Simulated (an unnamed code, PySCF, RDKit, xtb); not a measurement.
# COF: from the formula to a structure, part 2 of 2

Task: start from the formula COF (odd number of electrons), draw up candidate structures, narrow them down in stages, and characterise the one that lies lowest at 298.15 K.

xtb, the unnamed code and PySCF; isolated molecules. Earlier steps stand in the parts before.

## Step 11: Density, orbitals and dipole (PBE0/def2-TZVPD)

Contents of input.yaml:

```yaml
crystal:
  periodic: [false, false, false]
  atoms:
    - {symbol: C, position_ang: [1.057961, -0.223342, -0.556118]}
    - {symbol: F, position_ang: [-0.118559, -0.263101, -1.138182]}
    - {symbol: O, position_ang: [1.297469, -0.317225, 0.582980]}
basis:
  gaussian:
    orbitals: def2-TZVPD
magnetization:
  spin_polarized: true
  initial_magnetization: 1
hamiltonian:
  xc: {name: PBE0}
output:
  forces: true
  orbitals: {seedname: orbitals}
```

Started as:

```sh
$ dft run input.yaml --threads 1 --pin off --max-ram 2610MiB --events-out events.jsonl --progress --plain --runs-dir runs
```

The log of the run, shortened:

```text
Warning: RAYON_NUM_THREADS=1 ignored (pool sized by the plan → 1); use --threads N
Functional definition: PBE0
  name "PBE0"
[...]
555 factors; their error is unknown
[...]
mean field -5795.42452410 eV, -212.9779229807 hartree, gradient 2.0e-5 eV, S^2 0.754708; 0 other end points of the search recorded, 0 dependent functions left out
[...]
reference -5795.42455974 eV, -212.9779242905 hartree; 12, 11 occupied and 105, 106 virtual orbitals, 555 factors
Total energy: -5795.42455974 eV, -212.9779242905 hartree
Atom 0 at     1.057961    -0.223342    -0.556118 Å, force     0.189113    -0.027270     0.430448 eV/Å
Atom 1 at    -0.118559    -0.263101    -1.138182 Å, force    -0.134976    -0.002767    -0.084740 eV/Å
Atom 2 at     1.297469    -0.317225     0.582980 Å, force    -0.054136     0.030037    -0.345708 eV/Å
Dipole moment:    -0.036693     0.014278    -0.173461 e Å
```

Run time: 4.5 s. Hardware: 1 thread of Arm Neoverse N1, shared host.

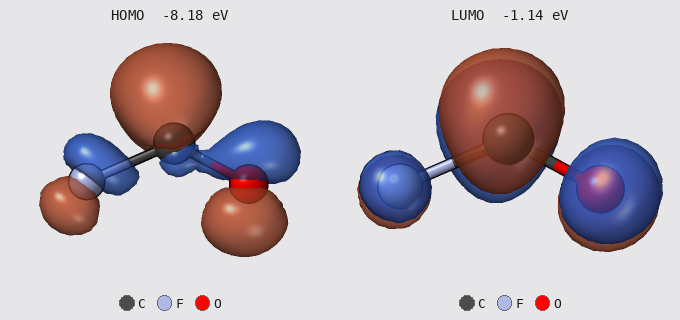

Frontier orbitals of this run (spin up), surfaces at ±0.2 Å^-3/2.

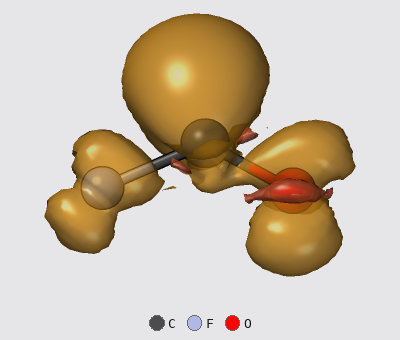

Spin density, surfaces at ±0.03 e/Å³.

## Step 12: Frequencies after a tight-binding relaxation (GFN2-xTB)

Contents of start.xyz:

```xyz
3
c207
C      1.057961    -0.223342    -0.556118
F     -0.118559    -0.263101    -1.138182
O      1.297469    -0.317225     0.582980
```

Started as:

```sh
$ xtb start.xyz --gfn 2 --ohess tight --uhf 1
```

The log of the run, shortened:

```text
* xtb version 6.7.1
[...]
          :  # basis functions                  12          :
[...]
          :  # electrons                        17          :
[...]
          :  Hamiltonian                  GFN2-xTB          :
[...]
          :  net charge                          0          :
          :  unpaired electrons                  1          :
[...]
   *** convergence criteria satisfied after 9 iterations ***
[...]
   *** GEOMETRY OPTIMIZATION CONVERGED AFTER 5 ITERATIONS ***
[...]
   *** convergence criteria satisfied after 3 iterations ***
[...]
         ::                     SUMMARY                     ::
         :::::::::::::::::::::::::::::::::::::::::::::::::::::
         :: total energy             -10.831874026997 Eh    ::
         :: gradient norm              0.000269838657 Eh/a0 ::
         :: HOMO-LUMO gap              2.225045793003 eV    ::
         ::.................................................::
         :: SCC energy               -10.892520094095 Eh    ::
         :: -> isotropic ES            0.018243979938 Eh    ::
         :: -> anisotropic ES          0.001379233849 Eh    ::
         :: -> anisotropic XC         -0.002998776880 Eh    ::
         :: -> dispersion             -0.000603877402 Eh    ::
         :: repulsion energy           0.060646067098 Eh    ::
         :: add. restraining           0.000000000000 Eh    ::
         :: total charge               0.000000000000 e     ::
         :::::::::::::::::::::::::::::::::::::::::::::::::::::
[...]
         9        1.0000           -0.3812333             -10.3739 (HOMO)
        10                         -0.2994644              -8.1488 (LUMO)
[...]
     #   Z          covCN         q      C6AA      α(0)
     1   6          1.640     0.302    24.799     8.089
     2   9          0.784    -0.115    10.399     3.809
     3   8          0.856    -0.187    17.853     5.665
[...]
molecular dipole:
                 x           y           z       tot (Debye)
Molecule has the following symmetry elements: (sigma)
It seems to be the Cs point group
 q only:        0.177       0.042      -0.277
[...]
          | TOTAL ENERGY              -10.831874026997 Eh   |
          | TOTAL ENTHALPY            -10.819786175711 Eh   |
          | TOTAL FREE ENERGY         -10.847433690293 Eh   |
          | GRADIENT NORM               0.000269832999 Eh/α |
[...]
```

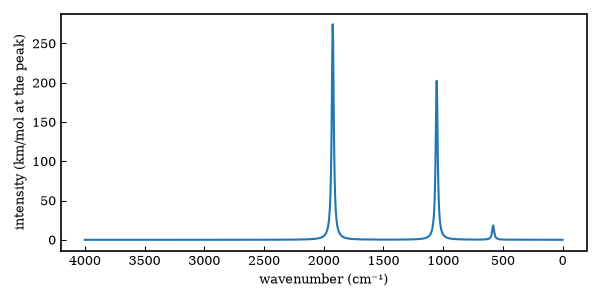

Harmonic infrared spectrum, unscaled, lines broadened by 10 cm⁻¹.

## Step 13: Electronic excitations (TD-PBE0/def2-SVPD)

Contents of geometry.xyz:

```xyz
3

C      1.057961    -0.223342    -0.556118
F     -0.118559    -0.263101    -1.138182
O      1.297469    -0.317225     0.582980
```

Contents of job.py:

```python
from pyscf import gto, dft, tdscf

mol = gto.M(
    atom='geometry.xyz',
    verbose=3,
    spin=1,
    basis='def2-svpd',
    max_memory=1860,
)

mf = dft.UKS(mol, xc='pbe0')
mf = mf.density_fit(auxbasis='def2-universal-jkfit')
mf.grids.level = 2
mf.max_cycle = 100
mf.kernel()
if not mf.converged:
    mf = mf.newton().run(mf.mo_coeff, mf.mo_occ)

e_final = mf.e_tot
print('E = %.10f Eh' % e_final)

td = tdscf.TDA(mf)
td.nstates = 5
td.kernel()
td.analyze()
roots = td.e * 27.211386
osc = td.oscillator_strength()
print('state   eV      nm      f')
for i, (w, f) in enumerate(zip(roots, osc), 1):
    print('%3d %9.4f %8.1f %9.5f' % (i, w, 1239.842 / w, f))
```

Started as:

```sh
$ OMP_NUM_THREADS=1 python job.py
```

The log of the run:

```text
WARN: HOMO -0.199845365152302 >= LUMO -0.199845365152303

converged SCF energy = -212.735469997275  <S^2> = 0.75444402  2S+1 = 2.0044391
E = -212.7354699973 Eh
Excitation energies (eV)
[4.2495045  5.47261388 6.02890488 7.35650928 7.67960374]

** Excitation energies and oscillator strengths **
state   eV      nm      f
  1    4.2495    291.8   0.00836
  2    5.4726    226.6   0.01783
  3    6.0289    205.6   0.00457
  4    7.3565    168.5   0.00227
  5    7.6796    161.4   0.00030
```

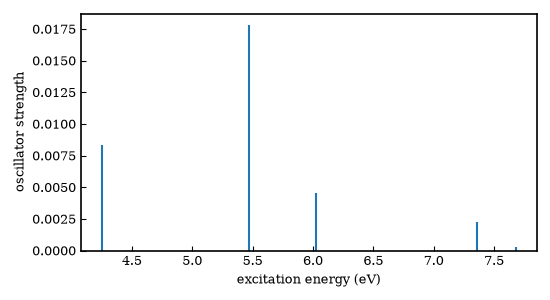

Vertical excitations as sticks.

The roots found:

```tsv
excited state	energy (eV)	strength
1	4.250	0.0084
2	5.473	0.0178
3	6.029	0.0046
4	7.357	0.0023
5	7.680	0.0003
```

## Step 14: The cation at the same geometry (PBE0/def2-TZVPD)

input.yaml: that of step 11 with these lines changed.

```diff
@@ -9,9 +9,4 @@
     orbitals: def2-TZVPD
-magnetization:
-  spin_polarized: true
-  initial_magnetization: 1
 hamiltonian:
   xc: {name: PBE0}
-output:
-  forces: true
-  orbitals: {seedname: orbitals}
+total_charge: 1
```

Started as:

```sh
$ dft run input.yaml --threads 1 --pin off --max-ram 2610MiB --events-out events.jsonl --progress --plain --runs-dir runs
```

The log of the run:

```text
Warning: RAYON_NUM_THREADS=1 ignored (pool sized by the plan → 1); use --threads N
[... 2 set-up lines as earlier in the session ...]
  parameter a = 0.25
  parameter kappa = 0.804
  parameter beta = 0.06672455060314922
  exchange = (1 - a)*pbe_x(kappa = kappa, mu = beta*pi^2/3) + a*exact_x
  correlation = pbe_c(beta = beta)
555 factors; their error is unknown
mean field evaluation 1: about -5773.0699 eV, gradient 8.5e1 eV
mean field evaluation 2: about -5723.4101 eV, gradient 1.8e2 eV
mean field evaluation 4: about -5783.4665 eV, gradient 1.9e1 eV
mean field evaluation 8: about -5784.0144 eV, gradient 2.9e-2 eV
mean field evaluation 16: about -5784.0334 eV, gradient 1.7e-5 eV
mean field -5784.03343508 eV, -212.5593081806 hartree, gradient 1.7e-5 eV, S^2 0.000000; 0 other end points of the search recorded, 0 dependent functions left out
reference -5784.03345520 eV, -212.5593089200 hartree; 11, 11 occupied and 106, 106 virtual orbitals, 555 factors
Total energy: -5784.03345520 eV, -212.5593089200 hartree
```

It took 2.1 s on 1 thread of Arm Neoverse N1, shared host.

Difference from the parent: 11.39 eV. Only this spin of the product was run; a higher spin can lie lower.

## Step 15: The anion at the same geometry (PBE0/def2-TZVPD)

Contents of input.yaml:

```yaml
crystal:
  periodic: [false, false, false]
  atoms:
    - symbol: C
      position_ang: [1.057961, -0.223342, -0.556118]
    - symbol: F
      position_ang: [-0.118559, -0.263101, -1.138182]
    - symbol: O
      position_ang: [1.297469, -0.317225, 0.582980]
basis:
  gaussian:
    orbitals: def2-TZVPD
total_charge: -1
hamiltonian:
  xc: pbe0
scf:
  lower_state_search: off
```

Started as:

```sh
$ dft run input.yaml --threads 1 --pin off --max-ram 2610MiB --events-out events.jsonl --progress --plain --runs-dir runs
```

The log of the run, shortened:

```text
Warning: RAYON_NUM_THREADS=1 ignored (pool sized by the plan → 1); use --threads N
[... 2 set-up lines as earlier in the session ...]
[...]
555 factors; their error is unknown
[...]
mean field -5796.48267512 eV, -213.0168093135 hartree, gradient 2.0e-6 eV, S^2 0.000000; 0 other end points of the search recorded, 0 dependent functions left out
reference -5796.48269580 eV, -213.0168100737 hartree; 12, 12 occupied and 105, 105 virtual orbitals, 555 factors
Total energy: -5796.48269580 eV, -213.0168100737 hartree
Checks for a lower state left out: stability, starts, cluster_reference, orbital_swaps, neighbouring_geometries, increment
```

Wall time 1.5 s (1 thread of Arm Neoverse N1, shared host).

Parent less the species with the added electron: 1.06 eV.

## Step 16: Polarisability (PBE0/def2-SVPD)

Contents of calc.py:

```python
import numpy
from pyscf import gto, dft
from pyscf.prop.polarizability import uks

mol = gto.M(
    atom=[
    ('C', (1.057961, -0.223342, -0.556118)),
    ('F', (-0.118559, -0.263101, -1.138182)),
    ('O', (1.297469, -0.317225, 0.582980)),
],
    verbose=3,
    spin=1,
    charge=0,
    max_memory=1860,
    basis='def2-svpd',
)

ks = dft.UKS(mol, xc='pbe0')
ks = ks.density_fit(auxbasis='def2-universal-jkfit')
ks.grids.level = 3
ks.max_cycle = 100
ks.kernel()
if not ks.converged:
    ks = ks.newton().run(ks.mo_coeff, ks.mo_occ)

e_tot = ks.e_tot
print(f'total energy: {e_tot:.8f} hartree')
pol = uks.Polarizability(ks)
alpha = pol.polarizability()
print('isotropic polarizability %.4f bohr^3' % (numpy.trace(alpha) / 3))
alpha_w = pol.polarizability_with_freq(freq=0.0773)
```

Started as:

```sh
$ OMP_NUM_THREADS=1 python calc.py
```

The log of the run:

```text
WARN: HOMO -0.199845386928878 >= LUMO -0.199845386928877

converged SCF energy = -212.735469862256  <S^2> = 0.75444403  2S+1 = 2.0044391
total energy: -212.73546986 hartree
isotropic polarizability 16.9995 bohr^3
```

## Step 17: The quartet at the same geometry (PBE0/def2-TZVPD)

Contents of input.yaml:

```yaml
crystal:
  periodic: [false, false, false]
  atoms:
    - {symbol: C, position_ang: [1.057961, -0.223342, -0.556118]}
    - {symbol: F, position_ang: [-0.118559, -0.263101, -1.138182]}
    - {symbol: O, position_ang: [1.297469, -0.317225, 0.582980]}
basis:
  gaussian: {orbitals: def2-TZVPD}
magnetization: {spin_polarized: true, initial_magnetization: 3}
hamiltonian: {xc: {name: PBE0}}
```

Started as:

```sh
$ dft run input.yaml --threads 1 --pin off --max-ram 2610MiB --events-out events.jsonl --progress --plain --runs-dir runs
```

The log of the run, shortened:

```text
Warning: RAYON_NUM_THREADS=1 ignored (pool sized by the plan → 1); use --threads N
[... 7 set-up lines as earlier in the session ...]
555 factors; their error is unknown
mean field evaluation 1: about -5784.6503 eV, gradient 2.9e1 eV
mean field evaluation 2: about -5778.1745 eV, gradient 5.5e1 eV
mean field evaluation 4: about -5788.5971 eV, gradient 3.5e0 eV
mean field evaluation 8: about -5788.6680 eV, gradient 6.4e-2 eV
mean field evaluation 16: about -5788.6877 eV, gradient 1.9e-4 eV
mean field -5788.68770508 eV, -212.7303494483 hartree, gradient 1.8e-6 eV, S^2 3.756281; 1 other end points of the search recorded, 0 dependent functions left out
reference -5788.68773871 eV, -212.7303506840 hartree; 13, 10 occupied and 104, 107 virtual orbitals, 555 factors
Total energy: -5788.68773871 eV, -212.7303506840 hartree
```

Wall time 9.3 s (1 thread of Arm Neoverse N1, shared host).

It lies 6.74 eV above the doublet.

## Step 18: Stability of the SCF solution (PBE0/def2-SVP)

Contents of job.py:

```python
from pyscf import gto, dft

system = gto.M(
    atom='C 1.057961 -0.223342 -0.556118; F -0.118559 -0.263101 -1.138182; O 1.297469 -0.317225 0.582980',
    basis='def2-svp',
    spin=1,
    max_memory=1860,
    verbose=3,
    charge=0,
)

calc0 = dft.UKS(system)
calc0.xc = 'pbe0'
calc0 = calc0.density_fit(auxbasis='def2-universal-jkfit')
calc0.grids.level = 3
calc0.max_cycle = 100
calc0.kernel()
if not calc0.converged:
    calc0 = calc0.newton().run(calc0.mo_coeff, calc0.mo_occ)

etot = calc0.e_tot
print('E = %.10f Eh' % etot)
mo_i, mo_e, stable_i, stable_e = calc0.stability(internal=True, external=True, return_status=True)
print('stable: internal', stable_i, 'external', stable_e)
```

Started as:

```sh
$ OMP_NUM_THREADS=1 python job.py
```

The log of the run:

```text
WARN: HOMO -0.197764853947253 >= LUMO -0.197764853947254

converged SCF energy = -212.720802293078  <S^2> = 0.75409099  2S+1 = 2.0040868
E = -212.7208022931 Eh
<class 'pyscf.df.df_jk.DFUKS'> wavefunction is stable in the internal stability analysis
<class 'pyscf.df.df_jk.DFUKS'> wavefunction is stable in the real -> complex stability analysis
<class 'pyscf.df.df_jk.DFUKS'> wavefunction has an UHF/UKS -> GHF/GKS instability
stable: internal True external False
```

The stability test raises a flag; for an open shell a flag towards a general spinor solution can be the free rotation of the spin.

## Step 19: What came out

What follows sums up all 2 parts.

| quantity | value |
| --- | --- |
| lowest structure found | O=[C]F, doublet, Cs |
| funnel | 3 starts, 2 minima at GFN2-xTB, 2 screening runs, 1 relaxed, 1 ranked |
| harmonic wavenumbers, lowest and highest (PBE0-D3(BJ)/def2-SVP) | 660 and 2003 cm⁻¹ |
| rotational constants, same geometry | 6.435, 0.3878, 0.3658 cm⁻¹ |
| dipole moment (PBE0/def2-TZVPD) | 0.85 D |
| HOMO energy (highest over α and β) (PBE0/def2-TZVPD) | -8.18 eV |
| LUMO energy (lowest over α and β) (PBE0/def2-TZVPD) | -3.35 eV |
| lowest excitation (TD-PBE0/def2-SVPD) | 4.25 eV (f = 0.008) |
| strongest of the states computed, same level | 5.47 eV (f = 0.018) |
| vertical ionisation energy (to the singlet cation) | 11.39 eV |
| vertical electron affinity | 1.06 eV |
| vertical quartet less doublet | +6.74 eV |

**Reading.** `O=[C]F` comes out lowest. Only this structure reached the final ranking, so no rival was compared at the last level. The stability test raises a flag; for an open shell a flag towards a general spinor solution can be the free rotation of the spin. Lowest found is not proven lowest: the search is finite, and each finalist counts with one conformer.
